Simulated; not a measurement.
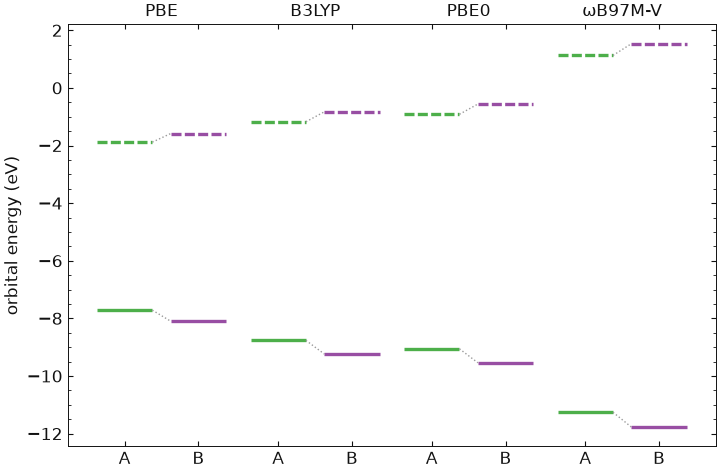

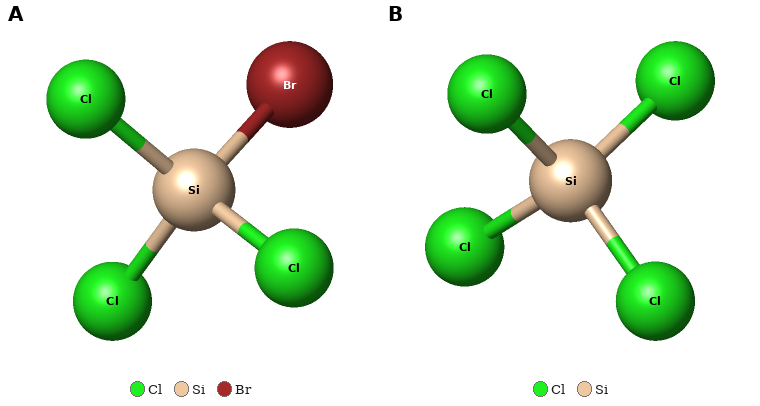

One change: A, SiBrCl₃ (SMILES Cl[Si](Cl)(Cl)Br), becomes B, SiCl₄ (SMILES Cl[Si](Cl)(Cl)Cl). Br on Si is replaced by Cl. HOMO (solid) and LUMO (dashed) computed in def2-TZVPP at PBE0-D4/def2-TZVP geometries, both minima by their frequencies, gas phase. Empty levels above zero depend strongly on the basis.

What does the change do to HOMO and LUMO?

Answer. PBE: the HOMO falls by 0.39 eV, the LUMO rises by 0.30 eV, and the separation goes from 5.83 to 6.52 eV. B3LYP: the HOMO falls by 0.47 eV, the LUMO rises by 0.35 eV, and the separation goes from 7.59 to 8.41 eV. PBE0: the HOMO falls by 0.48 eV, the LUMO rises by 0.36 eV, and the separation goes from 8.14 to 8.98 eV. ωB97M-V: the HOMO falls by 0.52 eV, the LUMO rises by 0.41 eV, and the separation goes from 12.39 to 13.31 eV.

Do the functionals agree on the effect?

Answer. They agree on the direction for both levels; the HOMO shift lies between −0.52 and −0.39 eV and the LUMO shift between 0.30 and 0.41 eV, while the separations themselves differ by up to 6.8 eV between functionals.
